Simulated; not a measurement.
Run report: CH$_{8}$BP, molecular dynamics (part 1 of 3)

- system: CH$_{8}$BP
- method: RKS B3LYP-D4/6-31G*

It belongs to a series of runs on one base structure; here: dynamics from the highest image of the converged band. Figures and captions count atoms from 1; the log counts them from 0 in places.

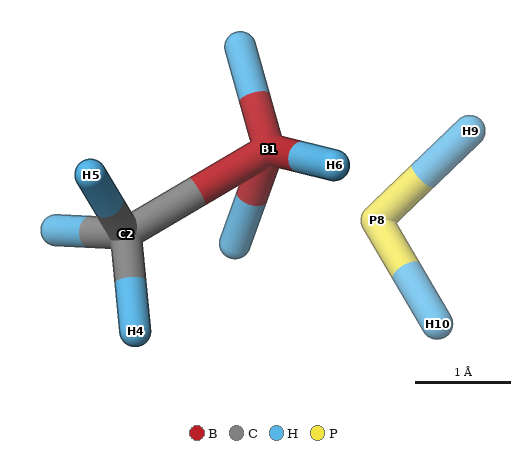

*The structure as given in the input (stick view, seen at a tilt; atoms are numbered from 1 in the order of the input).*

Bond lengths as drawn: B–C 1.77 Å, B–H 1.19 to 1.26 Å, C–H 1.09 Å and H–P 1.42 to 1.43 Å.

**Input file**
```yaml
crystal:
  periodic: [false, false, false]
  atoms:
    - { symbol: B, position_ang: [-0.134231, -0.490974, 0.412258] }
    - { symbol: C, position_ang: [-0.008334, 0.23543, 2.017357] }
    - { symbol: H, position_ang: [-0.875495, 0.127762, 2.675275] }
    - { symbol: H, position_ang: [0.908373, 0.0195, 2.573104] }
    - { symbol: H, position_ang: [0.034811, 1.272713, 1.675821] }
    - { symbol: H, position_ang: [0.895962, -0.308486, -0.154375] }
    - { symbol: H, position_ang: [-1.198388, -0.173331, -0.02408] }
    - { symbol: P, position_ang: [-0.420528, -2.656535, 0.50363] }
    - { symbol: H, position_ang: [-0.329385, -2.589046, -0.911746] }
    - { symbol: H, position_ang: [0.951175, -3.013097, 0.661708] }
    - { symbol: H, position_ang: [-0.142459, -1.142634, 1.485748] }
basis:
  gaussian: { orbitals: "6-31G*" }
hamiltonian:
  xc: b3lyp
  dispersion: d4
md:
  timestep: 0.5
  n_steps: 200
  ensemble: nve
  temperature: 300.0
  initial_velocities: maxwell_boltzmann
  seed: 5709
```

Launch command:
```bash
dft run input.yaml --threads 1 --pin off --max-ram 2048MiB --backend cpu --events-out ev --progress --plain --runs-dir out
```

**What the program printed**
```
Engine: dft, aarch64-unknown-linux-gnu
Functional definition: B3LYP
  parameter a0 = 0.2
  parameter ax = 0.72
  parameter ac = 0.81
  exchange = (1 - a0 - ax)*slater_x + ax*b88_x + a0*exact_x
  correlation = (1 - ac)*vwn_rpa_c + ac*lyp_c
774 factors; integrals over basis functions are off by at most 8.0e-4 eV
mean field evaluation 1: about -11126.8772 eV, gradient 3.8e1 eV
mean field evaluation 2: about -11124.2420 eV, gradient 4.7e1 eV
mean field evaluation 4: about -11130.6009 eV, gradient 1.3e0 eV
mean field evaluation 8: about -11130.6173 eV, gradient 2.5e-2 eV
mean field -11130.61725335 eV, -409.0426394572 hartree, gradient 3.8e-5 eV, S^2 0.000000; 0 other end points of the search recorded, 0 dependent functions left out
the calculation of the forces begins
reference -11130.61747596 eV, -409.0426476379 hartree; 17, 17 occupied and 48, 48 virtual orbitals, 774 factors
md step     0: t =     0.00 fs  T =   300.0 K  F+E_penalty+E_count = -11130.90735032 eV  E_kin = 0.349002 eV  conserved = -11130.55834832 eV  (23 SCF iters)
these checks for a lower state are left out or cut short: starts, cluster_reference, orbital_swaps, neighbouring_geometries, increment
774 factors; integrals over basis functions are off by at most 8.0e-4 eV
mean field evaluation 16: about -11130.5989 eV, gradient 2.4e-3 eV
mean field -11130.60923150 eV, -409.0423446598 hartree, gradient 2.4e-5 eV, S^2 0.000000; 0 other end points of the search recorded, 0 dependent functions left out
the calculation of the forces begins
reference -11130.60945418 eV, -409.0423528431 hartree; 17, 17 occupied and 48, 48 virtual orbitals, 774 factors
md step     1: t =     0.50 fs  T =   293.3 K  F+E_penalty+E_count = -11130.89936458 eV  E_kin = 0.341157 eV  conserved = -11130.55820786 eV  (26 SCF iters, 3 dispersion substeps)
[... from here on the SCF iterations and repeated set-up lines of each step are left out, up to the last step ...]
md step     2: t =     1.00 fs  T =   274.4 K  F+E_penalty+E_count = -11130.87714840 eV  E_kin = 0.319245 eV  conserved = -11130.55790368 eV  (26 SCF iters, 3 dispersion substeps)
md step     3: t =     1.50 fs  T =   247.4 K  F+E_penalty+E_count = -11130.84535202 eV  E_kin = 0.287833 eV  conserved = -11130.55751892 eV  (26 SCF iters, 3 dispersion substeps)
md step     4: t =     2.00 fs  T =   217.3 K  F+E_penalty+E_count = -11130.80992830 eV  E_kin = 0.252777 eV  conserved = -11130.55715115 eV  (26 SCF iters, 3 dispersion substeps)
md step     5: t =     2.50 fs  T =   188.9 K  F+E_penalty+E_count = -11130.77661174 eV  E_kin = 0.219728 eV  conserved = -11130.55688370 eV  (22 SCF iters, 3 dispersion substeps)
md step     6: t =     3.00 fs  T =   165.8 K  F+E_penalty+E_count = -11130.74960937 eV  E_kin = 0.192847 eV  conserved = -11130.55676241 eV  (21 SCF iters, 3 dispersion substeps)
md step     7: t =     3.50 fs  T =   149.6 K  F+E_penalty+E_count = -11130.73086678 eV  E_kin = 0.174081 eV  conserved = -11130.55678623 eV  (22 SCF iters, 3 dispersion substeps)
md step     8: t =     4.00 fs  T =   140.2 K  F+E_penalty+E_count = -11130.72006133 eV  E_kin = 0.163146 eV  conserved = -11130.55691537 eV  (22 SCF iters, 3 dispersion substeps)
md step     9: t =     4.50 fs  T =   135.9 K  F+E_penalty+E_count = -11130.71520033 eV  E_kin = 0.158108 eV  conserved = -11130.55709279 eV  (22 SCF iters, 3 dispersion substeps)
md step    10: t =     5.00 fs  T =   134.3 K  F+E_penalty+E_count = -11130.71350486 eV  E_kin = 0.156239 eV  conserved = -11130.55726597 eV  (22 SCF iters, 3 dispersion substeps)
md step    11: t =     5.50 fs  T =   133.1 K  F+E_penalty+E_count = -11130.71224792 eV  E_kin = 0.154849 eV  conserved = -11130.55739891 eV  (23 SCF iters, 3 dispersion substeps)
md step    12: t =     6.00 fs  T =   130.6 K  F+E_penalty+E_count = -11130.70935364 eV  E_kin = 0.151882 eV  conserved = -11130.55747115 eV  (23 SCF iters, 3 dispersion substeps)
md step    13: t =     6.50 fs  T =   125.7 K  F+E_penalty+E_count = -11130.70374689 eV  E_kin = 0.146274 eV  conserved = -11130.55747263 eV  (24 SCF iters, 3 dispersion substeps)
md step    14: t =     7.00 fs  T =   118.7 K  F+E_penalty+E_count = -11130.69553724 eV  E_kin = 0.138142 eV  conserved = -11130.55739568 eV  (23 SCF iters, 3 dispersion substeps)
md step    15: t =     7.50 fs  T =   110.8 K  F+E_penalty+E_count = -11130.68611679 eV  E_kin = 0.128876 eV  conserved = -11130.55724069 eV  (24 SCF iters, 3 dispersion substeps)
md step    16: t =     8.00 fs  T =   104.1 K  F+E_penalty+E_count = -11130.67811218 eV  E_kin = 0.121086 eV  conserved = -11130.55702628 eV  (23 SCF iters, 3 dispersion substeps)
md step    17: t =     8.50 fs  T =   101.6 K  F+E_penalty+E_count = -11130.67502732 eV  E_kin = 0.118224 eV  conserved = -11130.55680327 eV  (24 SCF iters, 3 dispersion substeps)
md step    18: t =     9.00 fs  T =   106.4 K  F+E_penalty+E_count = -11130.68041438 eV  E_kin = 0.123765 eV  conserved = -11130.55664894 eV  (24 SCF iters, 3 dispersion substeps)
md step    19: t =     9.50 fs  T =   120.4 K  F+E_penalty+E_count = -11130.69667199 eV  E_kin = 0.140033 eV  conserved = -11130.55663855 eV  (24 SCF iters, 3 dispersion substeps)
md step    20: t =    10.00 fs  T =   143.7 K  F+E_penalty+E_count = -11130.72393030 eV  E_kin = 0.167132 eV  conserved = -11130.55679835 eV  (23 SCF iters, 3 dispersion substeps)
md step    21: t =    10.50 fs  T =   174.2 K  F+E_penalty+E_count = -11130.75968307 eV  E_kin = 0.202602 eV  conserved = -11130.55708063 eV  (28 SCF iters, 3 dispersion substeps)
md step    22: t =    11.00 fs  T =   208.1 K  F+E_penalty+E_count = -11130.79952901 eV  E_kin = 0.242147 eV  conserved = -11130.55738166 eV  (28 SCF iters, 3 dispersion substeps)
md step    23: t =    11.50 fs  T =   241.7 K  F+E_penalty+E_count = -11130.83874471 eV  E_kin = 0.281149 eV  conserved = -11130.55759570 eV  (26 SCF iters, 3 dispersion substeps)
md step    24: t =    12.00 fs  T =   271.8 K  F+E_penalty+E_count = -11130.87389435 eV  E_kin = 0.316227 eV  conserved = -11130.55766728 eV  (26 SCF iters, 3 dispersion substeps)
md step    25: t =    12.50 fs  T =   297.5 K  F+E_penalty+E_count = -11130.90370299 eV  E_kin = 0.346094 eV  conserved = -11130.55760906 eV  (26 SCF iters, 3 dispersion substeps)
md step    26: t =    13.00 fs  T =   319.3 K  F+E_penalty+E_count = -11130.92891610 eV  E_kin = 0.371435 eV  conserved = -11130.55748119 eV  (27 SCF iters, 3 dispersion substeps)
md step    27: t =    13.50 fs  T =   338.7 K  F+E_penalty+E_count = -11130.95143338 eV  E_kin = 0.394080 eV  conserved = -11130.55735340 eV  (26 SCF iters, 3 dispersion substeps)
md step    28: t =    14.00 fs  T =   357.6 K  F+E_penalty+E_count = -11130.97327748 eV  E_kin = 0.416003 eV  conserved = -11130.55727437 eV  (27 SCF iters, 3 dispersion substeps)
md step    29: t =    14.50 fs  T =   377.0 K  F+E_penalty+E_count = -11130.99585776 eV  E_kin = 0.438595 eV  conserved = -11130.55726296 eV  (27 SCF iters, 3 dispersion substeps)
md step    30: t =    15.00 fs  T =   397.4 K  F+E_penalty+E_count = -11131.01967381 eV  E_kin = 0.462353 eV  conserved = -11130.55732087 eV  (25 SCF iters, 3 dispersion substeps)
md step    31: t =    15.50 fs  T =   418.5 K  F+E_penalty+E_count = -11131.04430616 eV  E_kin = 0.486861 eV  conserved = -11130.55744564 eV  (25 SCF iters, 3 dispersion substeps)
md step    32: t =    16.00 fs  T =   439.1 K  F+E_penalty+E_count = -11131.06847860 eV  E_kin = 0.510841 eV  conserved = -11130.55763782 eV  (26 SCF iters, 3 dispersion substeps)
md step    33: t =    16.50 fs  T =   457.5 K  F+E_penalty+E_count = -11131.09011582 eV  E_kin = 0.532233 eV  conserved = -11130.55788323 eV  (26 SCF iters, 3 dispersion substeps)
md step    34: t =    17.00 fs  T =   471.5 K  F+E_penalty+E_count = -11131.10662004 eV  E_kin = 0.548495 eV  conserved = -11130.55812487 eV  (27 SCF iters, 3 dispersion substeps)
md step    35: t =    17.50 fs  T =   479.2 K  F+E_penalty+E_count = -11131.11575272 eV  E_kin = 0.557506 eV  conserved = -11130.55824682 eV  (26 SCF iters, 3 dispersion substeps)
md step    36: t =    18.00 fs  T =   480.7 K  F+E_penalty+E_count = -11131.11729247 eV  E_kin = 0.559181 eV  conserved = -11130.55811185 eV  (26 SCF iters, 3 dispersion substeps)
md step    37: t =    18.50 fs  T =   478.9 K  F+E_penalty+E_count = -11131.11485090 eV  E_kin = 0.557177 eV  conserved = -11130.55767367 eV  (26 SCF iters, 3 dispersion substeps)
md step    38: t =    19.00 fs  T =   480.6 K  F+E_penalty+E_count = -11131.11621577 eV  E_kin = 0.559113 eV  conserved = -11130.55710280 eV  (24 SCF iters, 3 dispersion substeps)
md step    39: t =    19.50 fs  T =   493.2 K  F+E_penalty+E_count = -11131.13057420 eV  E_kin = 0.573814 eV  conserved = -11130.55675995 eV  (26 SCF iters, 3 dispersion substeps)
md step    40: t =    20.00 fs  T =   521.1 K  F+E_penalty+E_count = -11131.16319202 eV  E_kin = 0.606254 eV  conserved = -11130.55693769 eV  (26 SCF iters, 3 dispersion substeps)
md step    41: t =    20.50 fs  T =   561.9 K  F+E_penalty+E_count = -11131.21126815 eV  E_kin = 0.653685 eV  conserved = -11130.55758289 eV  (26 SCF iters, 3 dispersion substeps)
md step    42: t =    21.00 fs  T =   607.3 K  F+E_penalty+E_count = -11131.26479176 eV  E_kin = 0.706469 eV  conserved = -11130.55832289 eV  (26 SCF iters, 3 dispersion substeps)
md step    43: t =    21.50 fs  T =   647.5 K  F+E_penalty+E_count = -11131.31199243 eV  E_kin = 0.753210 eV  conserved = -11130.55878207 eV  (25 SCF iters, 3 dispersion substeps)
md step    44: t =    22.00 fs  T =   675.8 K  F+E_penalty+E_count = -11131.34498708 eV  E_kin = 0.786152 eV  conserved = -11130.55883476 eV  (26 SCF iters, 3 dispersion substeps)
md step    45: t =    22.50 fs  T =   690.5 K  F+E_penalty+E_count = -11131.36193791 eV  E_kin = 0.803341 eV  conserved = -11130.55859658 eV  (26 SCF iters, 3 dispersion substeps)
md step    46: t =    23.00 fs  T =   694.0 K  F+E_penalty+E_count = -11131.36564625 eV  E_kin = 0.807385 eV  conserved = -11130.55826105 eV  (25 SCF iters, 3 dispersion substeps)
md step    47: t =    23.50 fs  T =   690.1 K  F+E_penalty+E_count = -11131.36080055 eV  E_kin = 0.802836 eV  conserved = -11130.55796416 eV  (25 SCF iters, 3 dispersion substeps)
md step    48: t =    24.00 fs  T =   682.5 K  F+E_penalty+E_count = -11131.35175341 eV  E_kin = 0.794003 eV  conserved = -11130.55775080 eV  (26 SCF iters, 3 dispersion substeps)
md step    49: t =    24.50 fs  T =   673.8 K  F+E_penalty+E_count = -11131.34144468 eV  E_kin = 0.783847 eV  conserved = -11130.55759805 eV  (26 SCF iters, 3 dispersion substeps)
md step    50: t =    25.00 fs  T =   665.7 K  F+E_penalty+E_count = -11131.33186563 eV  E_kin = 0.774407 eV  conserved = -11130.55745891 eV  (26 SCF iters, 3 dispersion substeps)
md step    51: t =    25.50 fs  T =   660.1 K  F+E_penalty+E_count = -11131.32522316 eV  E_kin = 0.767912 eV  conserved = -11130.55731148 eV  (24 SCF iters, 3 dispersion substeps)
md step    52: t =    26.00 fs  T =   659.2 K  F+E_penalty+E_count = -11131.32406476 eV  E_kin = 0.766896 eV  conserved = -11130.55716886 eV  (24 SCF iters, 3 dispersion substeps)
md step    53: t =    26.50 fs  T =   665.1 K  F+E_penalty+E_count = -11131.33078573 eV  E_kin = 0.773713 eV  conserved = -11130.55707253 eV  (24 SCF iters, 3 dispersion substeps)
md step    54: t =    27.00 fs  T =   679.0 K  F+E_penalty+E_count = -11131.34697674 eV  E_kin = 0.789897 eV  conserved = -11130.55707940 eV  (24 SCF iters, 3 dispersion substeps)
md step    55: t =    27.50 fs  T =   700.9 K  F+E_penalty+E_count = -11131.37261164 eV  E_kin = 0.815369 eV  conserved = -11130.55724214 eV  (24 SCF iters, 3 dispersion substeps)
md step    56: t =    28.00 fs  T =   728.7 K  F+E_penalty+E_count = -11131.40531802 eV  E_kin = 0.847736 eV  conserved = -11130.55758155 eV  (24 SCF iters, 3 dispersion substeps)
md step    57: t =    28.50 fs  T =   758.2 K  F+E_penalty+E_count = -11131.44015487 eV  E_kin = 0.882098 eV  conserved = -11130.55805639 eV  (23 SCF iters, 3 dispersion substeps)
md step    58: t =    29.00 fs  T =   783.8 K  F+E_penalty+E_count = -11131.47036590 eV  E_kin = 0.911830 eV  conserved = -11130.55853589 eV  (24 SCF iters, 3 dispersion substeps)
md step    59: t =    29.50 fs  T =   800.0 K  F+E_penalty+E_count = -11131.48947186 eV  E_kin = 0.930669 eV  conserved = -11130.55880282 eV  (24 SCF iters, 3 dispersion substeps)
md step    60: t =    30.00 fs  T =   804.5 K  F+E_penalty+E_count = -11131.49455102 eV  E_kin = 0.935919 eV  conserved = -11130.55863203 eV  (24 SCF iters, 3 dispersion substeps)
md step    61: t =    30.50 fs  T =   800.7 K  F+E_penalty+E_count = -11131.48941441 eV  E_kin = 0.931448 eV  conserved = -11130.55796606 eV  (24 SCF iters, 3 dispersion substeps)
md step    62: t =    31.00 fs  T =   797.7 K  F+E_penalty+E_count = -11131.48506641 eV  E_kin = 0.927978 eV  conserved = -11130.55708878 eV  (24 SCF iters, 3 dispersion substeps)
md step    63: t =    31.50 fs  T =   806.8 K  F+E_penalty+E_count = -11131.49515784 eV  E_kin = 0.938605 eV  conserved = -11130.55655244 eV  (24 SCF iters, 3 dispersion substeps)
md step    64: t =    32.00 fs  T =   834.7 K  F+E_penalty+E_count = -11131.52781196 eV  E_kin = 0.971050 eV  conserved = -11130.55676211 eV  (24 SCF iters, 3 dispersion substeps)
md step    65: t =    32.50 fs  T =   878.7 K  F+E_penalty+E_count = -11131.57980482 eV  E_kin = 1.022211 eV  conserved = -11130.55759365 eV  (26 SCF iters, 3 dispersion substeps)
md step    66: t =    33.00 fs  T =   928.2 K  F+E_penalty+E_count = -11131.63836258 eV  E_kin = 1.079851 eV  conserved = -11130.55851151 eV  (26 SCF iters, 3 dispersion substeps)
md step    67: t =    33.50 fs  T =   971.3 K  F+E_penalty+E_count = -11131.68894733 eV  E_kin = 1.129905 eV  conserved = -11130.55904210 eV  (26 SCF iters, 3 dispersion substeps)
md step    68: t =    34.00 fs  T =  1000.0 K  F+E_penalty+E_count = -11131.72241142 eV  E_kin = 1.163341 eV  conserved = -11130.55907088 eV  (26 SCF iters, 3 dispersion substeps)
md step    69: t =    34.50 fs  T =  1012.9 K  F+E_penalty+E_count = -11131.73709858 eV  E_kin = 1.178328 eV  conserved = -11130.55877077 eV  (26 SCF iters, 3 dispersion substeps)
md step    70: t =    35.00 fs  T =  1012.8 K  F+E_penalty+E_count = -11131.73661224 eV  E_kin = 1.178234 eV  conserved = -11130.55837798 eV  (26 SCF iters, 3 dispersion substeps)
md step    71: t =    35.50 fs  T =  1004.3 K  F+E_penalty+E_count = -11131.72640249 eV  E_kin = 1.168367 eV  conserved = -11130.55803559 eV  (26 SCF iters, 3 dispersion substeps)
md step    72: t =    36.00 fs  T =   991.8 K  F+E_penalty+E_count = -11131.71152455 eV  E_kin = 1.153754 eV  conserved = -11130.55777043 eV  (26 SCF iters, 3 dispersion substeps)
md step    73: t =    36.50 fs  T =   978.7 K  F+E_penalty+E_count = -11131.69607254 eV  E_kin = 1.138527 eV  conserved = -11130.55754581 eV  (26 SCF iters, 3 dispersion substeps)
md step    74: t =    37.00 fs  T =   968.1 K  F+E_penalty+E_count = -11131.68358057 eV  E_kin = 1.126250 eV  conserved = -11130.55733047 eV  (26 SCF iters, 3 dispersion substeps)
md step    75: t =    37.50 fs  T =   963.0 K  F+E_penalty+E_count = -11131.67740581 eV  E_kin = 1.120268 eV  conserved = -11130.55713757 eV  (26 SCF iters, 3 dispersion substeps)
md step    76: t =    38.00 fs  T =   965.7 K  F+E_penalty+E_count = -11131.68049170 eV  E_kin = 1.123465 eV  conserved = -11130.55702718 eV  (26 SCF iters, 3 dispersion substeps)
md step    77: t =    38.50 fs  T =   977.7 K  F+E_penalty+E_count = -11131.69446084 eV  E_kin = 1.137380 eV  conserved = -11130.55708074 eV  (25 SCF iters, 3 dispersion substeps)
md step    78: t =    39.00 fs  T =   998.0 K  F+E_penalty+E_count = -11131.71842481 eV  E_kin = 1.161065 eV  conserved = -11130.55735959 eV  (26 SCF iters, 3 dispersion substeps)
md step    79: t =    39.50 fs  T =  1023.2 K  F+E_penalty+E_count = -11131.74814822 eV  E_kin = 1.190291 eV  conserved = -11130.55785677 eV  (27 SCF iters, 3 dispersion substeps)
md step    80: t =    40.00 fs  T =  1046.9 K  F+E_penalty+E_count = -11131.77631109 eV  E_kin = 1.217862 eV  conserved = -11130.55844939 eV  (26 SCF iters, 3 dispersion substeps)
md step    81: t =    40.50 fs  T =  1062.2 K  F+E_penalty+E_count = -11131.79454508 eV  E_kin = 1.235663 eV  conserved = -11130.55888239 eV  (26 SCF iters, 3 dispersion substeps)
md step    82: t =    41.00 fs  T =  1064.6 K  F+E_penalty+E_count = -11131.79736116 eV  E_kin = 1.238518 eV  conserved = -11130.55884273 eV  (26 SCF iters, 3 dispersion substeps)
md step    83: t =    41.50 fs  T =  1056.0 K  F+E_penalty+E_count = -11131.78666089 eV  E_kin = 1.228483 eV  conserved = -11130.55817827 eV  (26 SCF iters, 3 dispersion substeps)
md step    84: t =    42.00 fs  T =  1045.6 K  F+E_penalty+E_count = -11131.77355794 eV  E_kin = 1.216404 eV  conserved = -11130.55715382 eV  (26 SCF iters, 3 dispersion substeps)
md step    85: t =    42.50 fs  T =  1046.6 K  F+E_penalty+E_count = -11131.77402504 eV  E_kin = 1.217602 eV  conserved = -11130.55642319 eV  (26 SCF iters, 3 dispersion substeps)
md step    86: t =    43.00 fs  T =  1068.2 K  F+E_penalty+E_count = -11131.79919140 eV  E_kin = 1.242663 eV  conserved = -11130.55652819 eV  (26 SCF iters, 3 dispersion substeps)
md step    87: t =    43.50 fs  T =  1109.0 K  F+E_penalty+E_count = -11131.84754066 eV  E_kin = 1.290168 eV  conserved = -11130.55737286 eV  (27 SCF iters, 3 dispersion substeps)
md step    88: t =    44.00 fs  T =  1158.6 K  F+E_penalty+E_count = -11131.90622926 eV  E_kin = 1.347889 eV  conserved = -11130.55834042 eV  (26 SCF iters, 3 dispersion substeps)
md step    89: t =    44.50 fs  T =  1204.4 K  F+E_penalty+E_count = -11131.95997825 eV  E_kin = 1.401091 eV  conserved = -11130.55888696 eV  (26 SCF iters, 3 dispersion substeps)
md step    90: t =    45.00 fs  T =  1238.1 K  F+E_penalty+E_count = -11131.99928856 eV  E_kin = 1.440388 eV  conserved = -11130.55890082 eV  (26 SCF iters, 3 dispersion substeps)
md step    91: t =    45.50 fs  T =  1258.5 K  F+E_penalty+E_count = -11132.02260269 eV  E_kin = 1.464010 eV  conserved = -11130.55859258 eV  (26 SCF iters, 3 dispersion substeps)
md step    92: t =    46.00 fs  T =  1268.2 K  F+E_penalty+E_count = -11132.03357830 eV  E_kin = 1.475356 eV  conserved = -11130.55822231 eV  (26 SCF iters, 3 dispersion substeps)
md step    93: t =    46.50 fs  T =  1271.6 K  F+E_penalty+E_count = -11132.03729967 eV  E_kin = 1.479359 eV  conserved = -11130.55794061 eV  (26 SCF iters, 3 dispersion substeps)
md step    94: t =    47.00 fs  T =  1272.3 K  F+E_penalty+E_count = -11132.03789721 eV  E_kin = 1.480120 eV  conserved = -11130.55777721 eV  (26 SCF iters, 3 dispersion substeps)
md step    95: t =    47.50 fs  T =  1272.4 K  F+E_penalty+E_count = -11132.03792638 eV  E_kin = 1.480230 eV  conserved = -11130.55769647 eV  (26 SCF iters, 3 dispersion substeps)
md step    96: t =    48.00 fs  T =  1273.1 K  F+E_penalty+E_count = -11132.03876132 eV  E_kin = 1.481103 eV  conserved = -11130.55765806 eV  (26 SCF iters, 3 dispersion substeps)
md step    97: t =    48.50 fs  T =  1275.2 K  F+E_penalty+E_count = -11132.04112973 eV  E_kin = 1.483481 eV  conserved = -11130.55764903 eV  (24 SCF iters, 3 dispersion substeps)
md step    98: t =    49.00 fs  T =  1278.7 K  F+E_penalty+E_count = -11132.04526010 eV  E_kin = 1.487566 eV  conserved = -11130.55769408 eV  (25 SCF iters, 3 dispersion substeps)
md step    99: t =    49.50 fs  T =  1283.1 K  F+E_penalty+E_count = -11132.05051194 eV  E_kin = 1.492675 eV  conserved = -11130.55783729 eV  (25 SCF iters, 3 dispersion substeps)
md step   100: t =    50.00 fs  T =  1286.5 K  F+E_penalty+E_count = -11132.05475839 eV  E_kin = 1.496652 eV  conserved = -11130.55810658 eV  (25 SCF iters, 3 dispersion substeps)
md step   101: t =    50.50 fs  T =  1285.6 K  F+E_penalty+E_count = -11132.05407230 eV  E_kin = 1.495605 eV  conserved = -11130.55846725 eV  (25 SCF iters, 3 dispersion substeps)
```

Cost: the B3LYP-D4/6-31G* dynamics run behind this (11 atoms in its input) took 8.5 min of wall time on one thread of Arm Neoverse V1, with a peak memory of 0.12 GiB. The host was shared, so the time is rough. The program was a development build.
